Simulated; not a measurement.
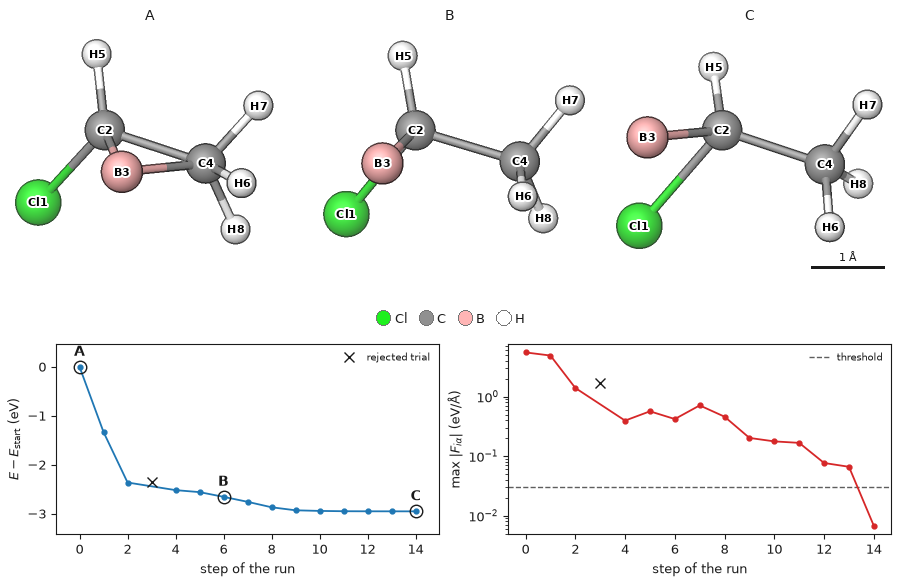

Frames of a relaxation of C2H4BCl, marked on the history of the run. A ball-and-stick model, seen at a tilt.

It is one of the separated reactants of a reaction.

These are results of an electronic-structure code, RKS PBE-D4/def2-SVP, not measurements.

Input file:
```yaml
crystal:
  periodic: [false, false, false]
  atoms:
    - {symbol: Cl, position_ang: [-1.382448, 1.261877, -1.174383]}
    - {symbol: C, position_ang: [0.082570, 0.439754, -0.638868]}
    - {symbol: B, position_ang: [0.361698, 0.458151, 0.862554]}
    - {symbol: C, position_ang: [-0.055625, -0.841005, 0.188314]}
    - {symbol: H, position_ang: [0.845554, 0.437297, -1.407311]}
    - {symbol: H, position_ang: [0.211488, -1.177341, 1.157401]}
    - {symbol: H, position_ang: [0.659710, -1.615376, -0.074557]}
    - {symbol: H, position_ang: [-1.044923, -1.239751, 0.403249]}
basis:
  gaussian: {orbitals: def2-SVP}
hamiltonian: {xc: pbe, dispersion: d4}
relax: {f_tol: 0.03, max_steps: 250}
```

Launched with:
```bash
dft run in.yaml --threads 2 --pin off --events-out ev --progress --plain --max-ram 4352MiB
```

### What happens along the run?

B3 moves most after the best rigid fit: 1.14 Å. By element the largest moves are B 1.14 Å, H 0.93 Å, Cl 0.72 Å, C 0.31 Å. Some distances before and after: B3–C4 1.522 → 2.694 Å, B3–H6 1.669 → 2.840 Å, Cl1–B3 2.799 → 2.231 Å, Cl1–C2 1.763 → 1.877 Å. Bonds break: B3–C4 (1.52 → 2.69 Å). Bond angles that change, for instance: B3–C2–C4 59.7° → 121.2°, Cl1–C2–B3 116.4° → 79.9°, H6–C4–H7 80.2° → 108.0°. The energy falls by 2.951 eV in 13 accepted moves (14 points after the start). Largest force component: 5.5 eV/Å at the start, 0.0068 eV/Å at the end. The line search rejected the trial step at point 3 of the run. Cost: 19 s on 2 threads of Arm Neoverse V2, on a shared host. From step 0 to 6: B3 moves most (0.59 Å), energy −2.655 eV. From step 6 to 14: B3 moves most (0.60 Å), energy −0.297 eV.
